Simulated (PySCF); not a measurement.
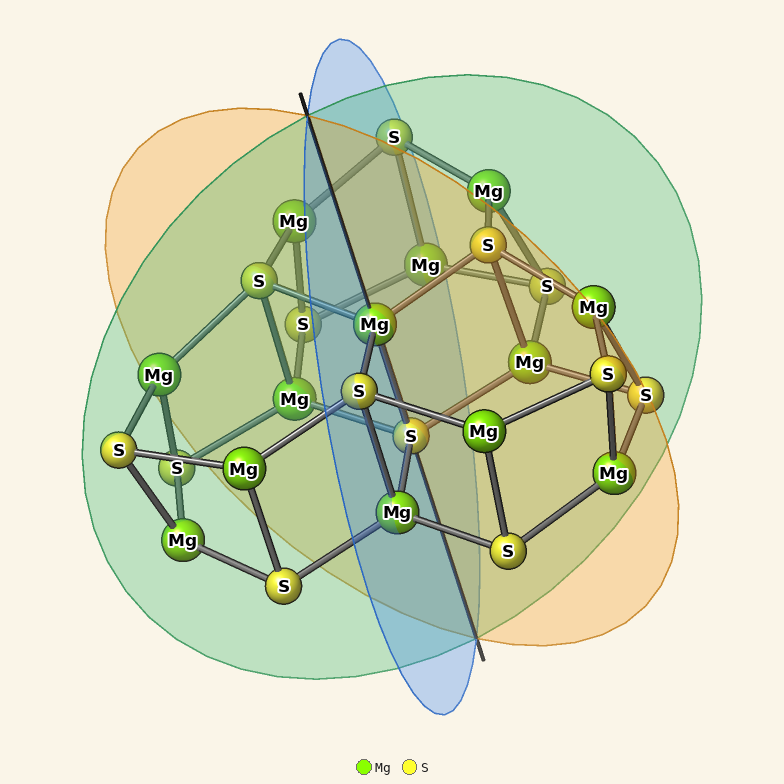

All proper rotation axes (lines) and mirror planes (discs) of the structure are drawn in. Atoms fade into the background with distance from the viewer. The geometry was computed by an optimisation with GFN2-xTB. No frequency run is at hand to confirm it as a minimum.

Question: What is the order of each axis, and which point group results?

Answer: It has 1 C3 axis and 3 mirror planes. Point group C3v. The group has 6 operations. The geometry is achiral, and symmetry allows a dipole moment.

The calculation behind this (26 atoms in its input) took 5.3 min of wall time on one thread of Arm Neoverse V1, with a peak memory of 0.71 GiB. The host was shared with other jobs.
